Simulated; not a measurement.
**BH$_{3}$ClOF: molecular dynamics (part 1 of 3)**

The run: molecular dynamics of BH$_{3}$ClOF. Method and program: RKS PBE-D4/def2-SVP.

It belongs to a series of runs on one base structure; here: dynamics from the highest image of the converged band. Figures and captions count atoms from 1; the log counts them from 0 in places.

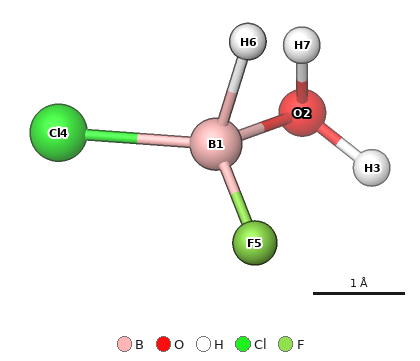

Fig. 1: The input geometry (ball-and-stick view, seen at a tilt; atoms are numbered from 1 in the order of the input). Bond lengths as drawn: B–Cl 1.79 Å, B–F 1.36 Å, B–H 1.39 Å, B–O 1.56 Å and H–O 0.98 to 1.27 Å.

The input
```yaml
crystal:
  periodic: [false, false, false]
  atoms:
    - { symbol: B, position_ang: [0.090257, 0.24632, 0.1151] }
    - { symbol: O, position_ang: [0.080781, -0.129695, 1.62828] }
    - { symbol: H, position_ang: [-0.851419, -0.327422, 1.86015] }
    - { symbol: Cl, position_ang: [1.536264, -0.329301, -0.769512] }
    - { symbol: F, position_ang: [-1.130858, 0.064256, -0.447704] }
    - { symbol: H, position_ang: [0.258936, 1.60053, 0.371574] }
    - { symbol: H, position_ang: [0.150742, 1.093313, 1.297711] }
basis:
  gaussian: { orbitals: def2-SVP }
hamiltonian:
  xc: pbe
  dispersion: d4
md:
  timestep: 0.5
  n_steps: 200
  ensemble: nve
  temperature: 100.0
  initial_velocities: maxwell_boltzmann
  seed: 10303
```

Launched with:
```bash
dft run input.yaml --threads 1 --pin off --max-ram 2048MiB --backend cpu --events-out ev --progress --plain --runs-dir out
```

The program's output
```
Engine: dft, aarch64-unknown-linux-gnu
Functional definition: PBE
  parameter kappa = 0.804
  parameter beta = 0.06672455060314922
  exchange = pbe_x(kappa = kappa, mu = beta*pi^2/3)
  correlation = pbe_c(beta = beta)
814 factors; their error is unknown
mean field evaluation 1: about -17990.2470 eV, gradient 4.9e1 eV
mean field evaluation 2: about -17976.1581 eV, gradient 1.0e2 eV
mean field evaluation 4: about -17994.3528 eV, gradient 5.2e0 eV
mean field evaluation 8: about -17994.3946 eV, gradient 1.1e-1 eV
mean field evaluation 16: about -17994.3582 eV, gradient 4.9e-5 eV
mean field -17994.35817675 eV, -661.2804659815 hartree, gradient 4.9e-5 eV, S^2 0.000000; 0 other end points of the search recorded, 0 dependent functions left out
the calculation of the forces begins
reference -17994.35820275 eV, -661.2804669371 hartree; 21, 21 occupied and 54, 54 virtual orbitals, 814 factors
md step     0: t =     0.00 fs  T =   100.0 K  F+E_penalty+E_count = -17994.46794137 eV  E_kin = 0.064630 eV  conserved = -17994.40331137 eV  (25 SCF iters)
these checks for a lower state are left out or cut short: starts, cluster_reference, orbital_swaps, neighbouring_geometries, increment
814 factors; their error is unknown
mean field -17994.35748166 eV, -661.2804404375 hartree, gradient 1.0e-5 eV, S^2 0.000000; 0 other end points of the search recorded, 0 dependent functions left out
the calculation of the forces begins
reference -17994.35750764 eV, -661.2804413922 hartree; 21, 21 occupied and 54, 54 virtual orbitals, 814 factors
md step     1: t =     0.50 fs  T =    98.8 K  F+E_penalty+E_count = -17994.46715572 eV  E_kin = 0.063855 eV  conserved = -17994.40330047 eV  (31 SCF iters)
[... from here on the SCF iterations and repeated set-up lines of each step are left out, up to the last step ...]
md step     2: t =     1.00 fs  T =    95.5 K  F+E_penalty+E_count = -17994.46501781 eV  E_kin = 0.061747 eV  conserved = -17994.40327128 eV  (31 SCF iters)
md step     3: t =     1.50 fs  T =    90.9 K  F+E_penalty+E_count = -17994.46198076 eV  E_kin = 0.058747 eV  conserved = -17994.40323366 eV  (31 SCF iters)
md step     4: t =     2.00 fs  T =    85.8 K  F+E_penalty+E_count = -17994.45863012 eV  E_kin = 0.055430 eV  conserved = -17994.40320039 eV  (31 SCF iters)
md step     5: t =     2.50 fs  T =    80.9 K  F+E_penalty+E_count = -17994.45549037 eV  E_kin = 0.052310 eV  conserved = -17994.40317997 eV  (31 SCF iters)
md step     6: t =     3.00 fs  T =    76.9 K  F+E_penalty+E_count = -17994.45288698 eV  E_kin = 0.049713 eV  conserved = -17994.40317406 eV  (30 SCF iters)
md step     7: t =     3.50 fs  T =    73.9 K  F+E_penalty+E_count = -17994.45092432 eV  E_kin = 0.047749 eV  conserved = -17994.40317574 eV  (31 SCF iters)
md step     8: t =     4.00 fs  T =    71.8 K  F+E_penalty+E_count = -17994.44958530 eV  E_kin = 0.046409 eV  conserved = -17994.40317612 eV  (31 SCF iters)
md step     9: t =     4.50 fs  T =    70.7 K  F+E_penalty+E_count = -17994.44887681 eV  E_kin = 0.045709 eV  conserved = -17994.40316754 eV  (30 SCF iters)
md step    10: t =     5.00 fs  T =    70.9 K  F+E_penalty+E_count = -17994.44894319 eV  E_kin = 0.045795 eV  conserved = -17994.40314852 eV  (30 SCF iters)
md step    11: t =     5.50 fs  T =    72.7 K  F+E_penalty+E_count = -17994.45008923 eV  E_kin = 0.046966 eV  conserved = -17994.40312314 eV  (31 SCF iters)
md step    12: t =     6.00 fs  T =    76.8 K  F+E_penalty+E_count = -17994.45271825 eV  E_kin = 0.049620 eV  conserved = -17994.40309806 eV  (29 SCF iters)
md step    13: t =     6.50 fs  T =    83.8 K  F+E_penalty+E_count = -17994.45722840 eV  E_kin = 0.054150 eV  conserved = -17994.40307871 eV  (31 SCF iters)
md step    14: t =     7.00 fs  T =    94.2 K  F+E_penalty+E_count = -17994.46392346 eV  E_kin = 0.060856 eV  conserved = -17994.40306743 eV  (28 SCF iters)
md step    15: t =     7.50 fs  T =   108.2 K  F+E_penalty+E_count = -17994.47297607 eV  E_kin = 0.069914 eV  conserved = -17994.40306217 eV  (29 SCF iters)
md step    16: t =     8.00 fs  T =   126.0 K  F+E_penalty+E_count = -17994.48446044 eV  E_kin = 0.081403 eV  conserved = -17994.40305743 eV  (26 SCF iters)
md step    17: t =     8.50 fs  T =   147.6 K  F+E_penalty+E_count = -17994.49844355 eV  E_kin = 0.095397 eV  conserved = -17994.40304638 eV  (29 SCF iters)
md step    18: t =     9.00 fs  T =   173.4 K  F+E_penalty+E_count = -17994.51509902 eV  E_kin = 0.112075 eV  conserved = -17994.40302411 eV  (29 SCF iters)
md step    19: t =     9.50 fs  T =   203.9 K  F+E_penalty+E_count = -17994.53479034 eV  E_kin = 0.131799 eV  conserved = -17994.40299108 eV  (29 SCF iters)
md step    20: t =    10.00 fs  T =   240.0 K  F+E_penalty+E_count = -17994.55807130 eV  E_kin = 0.155117 eV  conserved = -17994.40295401 eV  (29 SCF iters)
md step    21: t =    10.50 fs  T =   282.6 K  F+E_penalty+E_count = -17994.58558172 eV  E_kin = 0.182663 eV  conserved = -17994.40291875 eV  (29 SCF iters, 3 dispersion substeps)
md step    22: t =    11.00 fs  T =   332.6 K  F+E_penalty+E_count = -17994.61789646 eV  E_kin = 0.214985 eV  conserved = -17994.40291132 eV  (29 SCF iters, 3 dispersion substeps)
md step    23: t =    11.50 fs  T =   390.5 K  F+E_penalty+E_count = -17994.65532191 eV  E_kin = 0.252373 eV  conserved = -17994.40294862 eV  (28 SCF iters, 3 dispersion substeps)
md step    24: t =    12.00 fs  T =   455.9 K  F+E_penalty+E_count = -17994.69767631 eV  E_kin = 0.294634 eV  conserved = -17994.40304191 eV  (28 SCF iters, 3 dispersion substeps)
md step    25: t =    12.50 fs  T =   527.4 K  F+E_penalty+E_count = -17994.74402916 eV  E_kin = 0.340844 eV  conserved = -17994.40318493 eV  (29 SCF iters, 3 dispersion substeps)
md step    26: t =    13.00 fs  T =   602.5 K  F+E_penalty+E_count = -17994.79272115 eV  E_kin = 0.389385 eV  conserved = -17994.40333567 eV  (28 SCF iters, 3 dispersion substeps)
md step    27: t =    13.50 fs  T =   678.7 K  F+E_penalty+E_count = -17994.84207648 eV  E_kin = 0.438657 eV  conserved = -17994.40341906 eV  (28 SCF iters, 3 dispersion substeps)
md step    28: t =    14.00 fs  T =   755.5 K  F+E_penalty+E_count = -17994.89162191 eV  E_kin = 0.488261 eV  conserved = -17994.40336079 eV  (28 SCF iters, 3 dispersion substeps)
md step    29: t =    14.50 fs  T =   835.5 K  F+E_penalty+E_count = -17994.94311056 eV  E_kin = 0.539955 eV  conserved = -17994.40315546 eV  (30 SCF iters, 3 dispersion substeps)
md step    30: t =    15.00 fs  T =   924.4 K  F+E_penalty+E_count = -17995.00036852 eV  E_kin = 0.597440 eV  conserved = -17994.40292862 eV  (29 SCF iters, 3 dispersion substeps)
md step    31: t =    15.50 fs  T =  1027.9 K  F+E_penalty+E_count = -17995.06722723 eV  E_kin = 0.664340 eV  conserved = -17994.40288719 eV  (30 SCF iters, 3 dispersion substeps)
md step    32: t =    16.00 fs  T =  1146.9 K  F+E_penalty+E_count = -17995.14439125 eV  E_kin = 0.741249 eV  conserved = -17994.40314178 eV  (28 SCF iters, 3 dispersion substeps)
md step    33: t =    16.50 fs  T =  1275.4 K  F+E_penalty+E_count = -17995.22786931 eV  E_kin = 0.824293 eV  conserved = -17994.40357647 eV  (29 SCF iters, 3 dispersion substeps)
md step    34: t =    17.00 fs  T =  1403.2 K  F+E_penalty+E_count = -17995.31080937 eV  E_kin = 0.906865 eV  conserved = -17994.40394403 eV  (28 SCF iters, 3 dispersion substeps)
md step    35: t =    17.50 fs  T =  1521.3 K  F+E_penalty+E_count = -17995.38730793 eV  E_kin = 0.983234 eV  conserved = -17994.40407424 eV  (27 SCF iters, 3 dispersion substeps)
md step    36: t =    18.00 fs  T =  1626.4 K  F+E_penalty+E_count = -17995.45509498 eV  E_kin = 1.051126 eV  conserved = -17994.40396947 eV  (28 SCF iters, 3 dispersion substeps)
md step    37: t =    18.50 fs  T =  1720.3 K  F+E_penalty+E_count = -17995.51558603 eV  E_kin = 1.111837 eV  conserved = -17994.40374856 eV  (28 SCF iters, 3 dispersion substeps)
md step    38: t =    19.00 fs  T =  1808.0 K  F+E_penalty+E_count = -17995.57205809 eV  E_kin = 1.168508 eV  conserved = -17994.40354969 eV  (28 SCF iters, 3 dispersion substeps)
md step    39: t =    19.50 fs  T =  1893.9 K  F+E_penalty+E_count = -17995.62751411 eV  E_kin = 1.224043 eV  conserved = -17994.40347135 eV  (27 SCF iters, 3 dispersion substeps)
md step    40: t =    20.00 fs  T =  1979.9 K  F+E_penalty+E_count = -17995.68320356 eV  E_kin = 1.279639 eV  conserved = -17994.40356437 eV  (27 SCF iters, 3 dispersion substeps)
md step    41: t =    20.50 fs  T =  2064.1 K  F+E_penalty+E_count = -17995.73784668 eV  E_kin = 1.334020 eV  conserved = -17994.40382672 eV  (27 SCF iters, 3 dispersion substeps)
md step    42: t =    21.00 fs  T =  2140.5 K  F+E_penalty+E_count = -17995.78760010 eV  E_kin = 1.383424 eV  conserved = -17994.40417611 eV  (28 SCF iters, 3 dispersion substeps)
md step    43: t =    21.50 fs  T =  2201.6 K  F+E_penalty+E_count = -17995.82731957 eV  E_kin = 1.422882 eV  conserved = -17994.40443753 eV  (26 SCF iters, 3 dispersion substeps)
md step    44: t =    22.00 fs  T =  2241.9 K  F+E_penalty+E_count = -17995.85331965 eV  E_kin = 1.448910 eV  conserved = -17994.40440963 eV  (27 SCF iters, 3 dispersion substeps)
md step    45: t =    22.50 fs  T =  2262.7 K  F+E_penalty+E_count = -17995.86640527 eV  E_kin = 1.462381 eV  conserved = -17994.40402393 eV  (26 SCF iters, 3 dispersion substeps)
md step    46: t =    23.00 fs  T =  2273.3 K  F+E_penalty+E_count = -17995.87269394 eV  E_kin = 1.469204 eV  conserved = -17994.40348982 eV  (27 SCF iters, 3 dispersion substeps)
md step    47: t =    23.50 fs  T =  2285.5 K  F+E_penalty+E_count = -17995.88032401 eV  E_kin = 1.477131 eV  conserved = -17994.40319297 eV  (26 SCF iters, 3 dispersion substeps)
md step    48: t =    24.00 fs  T =  2306.1 K  F+E_penalty+E_count = -17995.89378588 eV  E_kin = 1.490458 eV  conserved = -17994.40332807 eV  (27 SCF iters, 3 dispersion substeps)
md step    49: t =    24.50 fs  T =  2332.4 K  F+E_penalty+E_count = -17995.91111831 eV  E_kin = 1.507425 eV  conserved = -17994.40369285 eV  (27 SCF iters, 3 dispersion substeps)
md step    50: t =    25.00 fs  T =  2356.3 K  F+E_penalty+E_count = -17995.92681109 eV  E_kin = 1.522880 eV  conserved = -17994.40393092 eV  (27 SCF iters, 3 dispersion substeps)
md step    51: t =    25.50 fs  T =  2372.3 K  F+E_penalty+E_count = -17995.93707239 eV  E_kin = 1.533198 eV  conserved = -17994.40387413 eV  (27 SCF iters, 3 dispersion substeps)
md step    52: t =    26.00 fs  T =  2381.1 K  F+E_penalty+E_count = -17995.94251598 eV  E_kin = 1.538910 eV  conserved = -17994.40360633 eV  (27 SCF iters, 3 dispersion substeps)
md step    53: t =    26.50 fs  T =  2388.6 K  F+E_penalty+E_count = -17995.94708146 eV  E_kin = 1.543770 eV  conserved = -17994.40331184 eV  (26 SCF iters, 3 dispersion substeps)
md step    54: t =    27.00 fs  T =  2401.5 K  F+E_penalty+E_count = -17995.95523106 eV  E_kin = 1.552094 eV  conserved = -17994.40313737 eV  (26 SCF iters, 3 dispersion substeps)
md step    55: t =    27.50 fs  T =  2423.7 K  F+E_penalty+E_count = -17995.96961473 eV  E_kin = 1.566463 eV  conserved = -17994.40315129 eV  (26 SCF iters, 3 dispersion substeps)
md step    56: t =    28.00 fs  T =  2454.9 K  F+E_penalty+E_count = -17995.98998781 eV  E_kin = 1.586625 eV  conserved = -17994.40336315 eV  (27 SCF iters, 3 dispersion substeps)
md step    57: t =    28.50 fs  T =  2490.1 K  F+E_penalty+E_count = -17996.01306077 eV  E_kin = 1.609331 eV  conserved = -17994.40372975 eV  (27 SCF iters, 3 dispersion substeps)
md step    58: t =    29.00 fs  T =  2520.5 K  F+E_penalty+E_count = -17996.03314689 eV  E_kin = 1.629013 eV  conserved = -17994.40413403 eV  (27 SCF iters, 3 dispersion substeps)
md step    59: t =    29.50 fs  T =  2537.0 K  F+E_penalty+E_count = -17996.04402671 eV  E_kin = 1.639641 eV  conserved = -17994.40438570 eV  (27 SCF iters, 3 dispersion substeps)
md step    60: t =    30.00 fs  T =  2533.8 K  F+E_penalty+E_count = -17996.04193286 eV  E_kin = 1.637622 eV  conserved = -17994.40431089 eV  (26 SCF iters, 3 dispersion substeps)
md step    61: t =    30.50 fs  T =  2513.0 K  F+E_penalty+E_count = -17996.02810147 eV  E_kin = 1.624179 eV  conserved = -17994.40392265 eV  (26 SCF iters, 3 dispersion substeps)
md step    62: t =    31.00 fs  T =  2483.2 K  F+E_penalty+E_count = -17996.00837074 eV  E_kin = 1.604861 eV  conserved = -17994.40350994 eV  (27 SCF iters, 3 dispersion substeps)
md step    63: t =    31.50 fs  T =  2453.0 K  F+E_penalty+E_count = -17995.98881800 eV  E_kin = 1.585394 eV  conserved = -17994.40342439 eV  (27 SCF iters, 3 dispersion substeps)
md step    64: t =    32.00 fs  T =  2424.5 K  F+E_penalty+E_count = -17995.97066708 eV  E_kin = 1.566955 eV  conserved = -17994.40371230 eV  (27 SCF iters, 3 dispersion substeps)
md step    65: t =    32.50 fs  T =  2391.4 K  F+E_penalty+E_count = -17995.94961326 eV  E_kin = 1.545544 eV  conserved = -17994.40406902 eV  (27 SCF iters, 3 dispersion substeps)
md step    66: t =    33.00 fs  T =  2345.7 K  F+E_penalty+E_count = -17995.92021313 eV  E_kin = 1.516037 eV  conserved = -17994.40417607 eV  (26 SCF iters, 3 dispersion substeps)
md step    67: t =    33.50 fs  T =  2284.8 K  F+E_penalty+E_count = -17995.88065934 eV  E_kin = 1.476696 eV  conserved = -17994.40396380 eV  (27 SCF iters, 3 dispersion substeps)
md step    68: t =    34.00 fs  T =  2213.3 K  F+E_penalty+E_count = -17995.83401533 eV  E_kin = 1.430439 eV  conserved = -17994.40357592 eV  (27 SCF iters, 3 dispersion substeps)
md step    69: t =    34.50 fs  T =  2139.8 K  F+E_penalty+E_count = -17995.78616799 eV  E_kin = 1.382966 eV  conserved = -17994.40320182 eV  (27 SCF iters, 3 dispersion substeps)
md step    70: t =    35.00 fs  T =  2073.2 K  F+E_penalty+E_count = -17995.74288493 eV  E_kin = 1.339912 eV  conserved = -17994.40297269 eV  (27 SCF iters, 3 dispersion substeps)
md step    71: t =    35.50 fs  T =  2018.8 K  F+E_penalty+E_count = -17995.70772136 eV  E_kin = 1.304780 eV  conserved = -17994.40294141 eV  (27 SCF iters, 3 dispersion substeps)
md step    72: t =    36.00 fs  T =  1977.5 K  F+E_penalty+E_count = -17995.68117209 eV  E_kin = 1.278074 eV  conserved = -17994.40309829 eV  (26 SCF iters, 3 dispersion substeps)
md step    73: t =    36.50 fs  T =  1945.6 K  F+E_penalty+E_count = -17995.66080826 eV  E_kin = 1.257436 eV  conserved = -17994.40337203 eV  (27 SCF iters, 3 dispersion substeps)
md step    74: t =    37.00 fs  T =  1916.7 K  F+E_penalty+E_count = -17995.64241223 eV  E_kin = 1.238792 eV  conserved = -17994.40361983 eV  (27 SCF iters, 3 dispersion substeps)
md step    75: t =    37.50 fs  T =  1885.5 K  F+E_penalty+E_count = -17995.62226342 eV  E_kin = 1.218603 eV  conserved = -17994.40366056 eV  (27 SCF iters, 3 dispersion substeps)
md step    76: t =    38.00 fs  T =  1851.4 K  F+E_penalty+E_count = -17995.59992252 eV  E_kin = 1.196530 eV  conserved = -17994.40339230 eV  (27 SCF iters, 3 dispersion substeps)
md step    77: t =    38.50 fs  T =  1820.6 K  F+E_penalty+E_count = -17995.57961244 eV  E_kin = 1.176666 eV  conserved = -17994.40294675 eV  (27 SCF iters, 3 dispersion substeps)
md step    78: t =    39.00 fs  T =  1803.2 K  F+E_penalty+E_count = -17995.56805509 eV  E_kin = 1.165379 eV  conserved = -17994.40267632 eV  (28 SCF iters, 3 dispersion substeps)
md step    79: t =    39.50 fs  T =  1804.7 K  F+E_penalty+E_count = -17995.56924014 eV  E_kin = 1.166395 eV  conserved = -17994.40284521 eV  (28 SCF iters, 3 dispersion substeps)
md step    80: t =    40.00 fs  T =  1821.6 K  F+E_penalty+E_count = -17995.58063790 eV  E_kin = 1.177306 eV  conserved = -17994.40333182 eV  (28 SCF iters, 3 dispersion substeps)
md step    81: t =    40.50 fs  T =  1843.1 K  F+E_penalty+E_count = -17995.59495405 eV  E_kin = 1.191195 eV  conserved = -17994.40375903 eV  (28 SCF iters, 3 dispersion substeps)
md step    82: t =    41.00 fs  T =  1859.4 K  F+E_penalty+E_count = -17995.60562661 eV  E_kin = 1.201757 eV  conserved = -17994.40387002 eV  (27 SCF iters, 3 dispersion substeps)
md step    83: t =    41.50 fs  T =  1867.7 K  F+E_penalty+E_count = -17995.61076897 eV  E_kin = 1.207083 eV  conserved = -17994.40368585 eV  (28 SCF iters, 3 dispersion substeps)
md step    84: t =    42.00 fs  T =  1871.7 K  F+E_penalty+E_count = -17995.61306651 eV  E_kin = 1.209678 eV  conserved = -17994.40338828 eV  (28 SCF iters, 3 dispersion substeps)
md step    85: t =    42.50 fs  T =  1878.3 K  F+E_penalty+E_count = -17995.61708533 eV  E_kin = 1.213925 eV  conserved = -17994.40316057 eV  (27 SCF iters, 3 dispersion substeps)
md step    86: t =    43.00 fs  T =  1892.7 K  F+E_penalty+E_count = -17995.62639136 eV  E_kin = 1.223280 eV  conserved = -17994.40311167 eV  (28 SCF iters, 3 dispersion substeps)
md step    87: t =    43.50 fs  T =  1916.3 K  F+E_penalty+E_count = -17995.64178328 eV  E_kin = 1.238512 eV  conserved = -17994.40327098 eV  (28 SCF iters, 3 dispersion substeps)
md step    88: t =    44.00 fs  T =  1945.2 K  F+E_penalty+E_count = -17995.66080735 eV  E_kin = 1.257211 eV  conserved = -17994.40359638 eV  (27 SCF iters, 3 dispersion substeps)
md step    89: t =    44.50 fs  T =  1971.9 K  F+E_penalty+E_count = -17995.67843550 eV  E_kin = 1.274466 eV  conserved = -17994.40396995 eV  (27 SCF iters, 3 dispersion substeps)
md step    90: t =    45.00 fs  T =  1987.9 K  F+E_penalty+E_count = -17995.68897113 eV  E_kin = 1.284765 eV  conserved = -17994.40420609 eV  (26 SCF iters, 3 dispersion substeps)
md step    91: t =    45.50 fs  T =  1988.0 K  F+E_penalty+E_count = -17995.68897824 eV  E_kin = 1.284855 eV  conserved = -17994.40412289 eV  (24 SCF iters, 3 dispersion substeps)
md step    92: t =    46.00 fs  T =  1974.8 K  F+E_penalty+E_count = -17995.67998792 eV  E_kin = 1.276294 eV  conserved = -17994.40369373 eV  (24 SCF iters, 3 dispersion substeps)
md step    93: t =    46.50 fs  T =  1958.1 K  F+E_penalty+E_count = -17995.66867870 eV  E_kin = 1.265509 eV  conserved = -17994.40316987 eV  (25 SCF iters, 3 dispersion substeps)
md step    94: t =    47.00 fs  T =  1949.6 K  F+E_penalty+E_count = -17995.66298967 eV  E_kin = 1.260049 eV  conserved = -17994.40294020 eV  (25 SCF iters, 3 dispersion substeps)
md step    95: t =    47.50 fs  T =  1954.6 K  F+E_penalty+E_count = -17995.66643169 eV  E_kin = 1.263278 eV  conserved = -17994.40315365 eV  (25 SCF iters, 3 dispersion substeps)
md step    96: t =    48.00 fs  T =  1968.7 K  F+E_penalty+E_count = -17995.67594455 eV  E_kin = 1.272387 eV  conserved = -17994.40355775 eV  (24 SCF iters, 3 dispersion substeps)
md step    97: t =    48.50 fs  T =  1983.2 K  F+E_penalty+E_count = -17995.68551218 eV  E_kin = 1.281728 eV  conserved = -17994.40378388 eV  (24 SCF iters, 3 dispersion substeps)
md step    98: t =    49.00 fs  T =  1992.8 K  F+E_penalty+E_count = -17995.69161104 eV  E_kin = 1.287930 eV  conserved = -17994.40368096 eV  (26 SCF iters, 3 dispersion substeps)
md step    99: t =    49.50 fs  T =  1999.5 K  F+E_penalty+E_count = -17995.69565034 eV  E_kin = 1.292298 eV  conserved = -17994.40335260 eV  (24 SCF iters, 3 dispersion substeps)
md step   100: t =    50.00 fs  T =  2010.8 K  F+E_penalty+E_count = -17995.70258986 eV  E_kin = 1.299590 eV  conserved = -17994.40300024 eV  (24 SCF iters, 3 dispersion substeps)
md step   101: t =    50.50 fs  T =  2034.8 K  F+E_penalty+E_count = -17995.71788018 eV  E_kin = 1.315089 eV  conserved = -17994.40279152 eV  (24 SCF iters, 3 dispersion substeps)
md step   102: t =    51.00 fs  T =  2076.4 K  F+E_penalty+E_count = -17995.74478879 eV  E_kin = 1.341974 eV  conserved = -17994.40281493 eV  (24 SCF iters, 3 dispersion substeps)
md step   103: t =    51.50 fs  T =  2135.0 K  F+E_penalty+E_count = -17995.78294863 eV  E_kin = 1.379867 eV  conserved = -17994.40308156 eV  (26 SCF iters, 3 dispersion substeps)
md step   104: t =    52.00 fs  T =  2204.3 K  F+E_penalty+E_count = -17995.82817818 eV  E_kin = 1.424655 eV  conserved = -17994.40352295 eV  (26 SCF iters, 3 dispersion substeps)
```

Time and hardware: the PBE-D4/def2-SVP dynamics run behind this (7 atoms in its input) took 5.1 min of wall time on one thread of Arm Neoverse V1, with a peak memory of 0.15 GiB. The host was shared, and the program was a development build.
